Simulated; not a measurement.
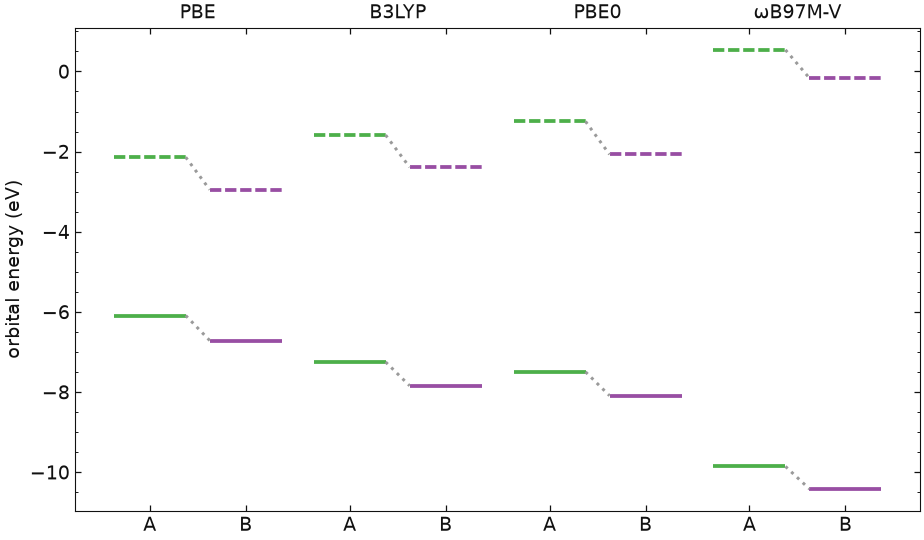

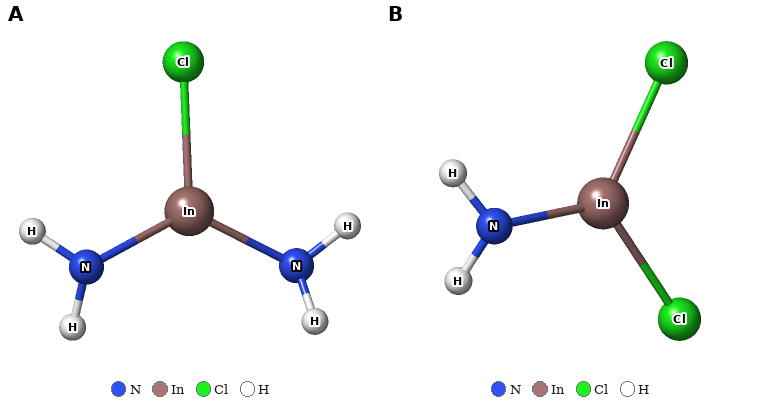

One change: A, InN₂H₄Cl (SMILES [NH2][In]([NH2])[Cl]), becomes B, InNH₂Cl₂ (SMILES [NH2][In]([Cl])[Cl]). NH₂ on In is replaced by Cl. HOMO (solid) and LUMO (dashed) computed in def2-TZVPP at PBE0-D4/def2-TZVP geometries, both minima by their frequencies, gas phase. Empty levels above zero depend strongly on the basis.

Question: What does the change do to HOMO and LUMO?

Answer: PBE: the HOMO falls by 0.62 eV, the LUMO falls by 0.81 eV, and the separation goes from 3.95 to 3.76 eV. B3LYP: the HOMO falls by 0.59 eV, the LUMO falls by 0.80 eV, and the separation goes from 5.66 to 5.45 eV. PBE0: the HOMO falls by 0.59 eV, the LUMO falls by 0.82 eV, and the separation goes from 6.25 to 6.02 eV. ωB97M-V: the HOMO falls by 0.56 eV, the LUMO falls by 0.70 eV, and the separation goes from 10.39 to 10.25 eV.

Question: Do the functionals agree on the effect?

Answer: They agree on the direction for both levels; the HOMO shift lies between −0.62 and −0.56 eV and the LUMO shift between −0.82 and −0.70 eV, while the separations themselves differ by up to 6.5 eV between functionals.

Caveats: core potentials past krypton; spin-orbit coupling is left out, and with In it can shift these values.
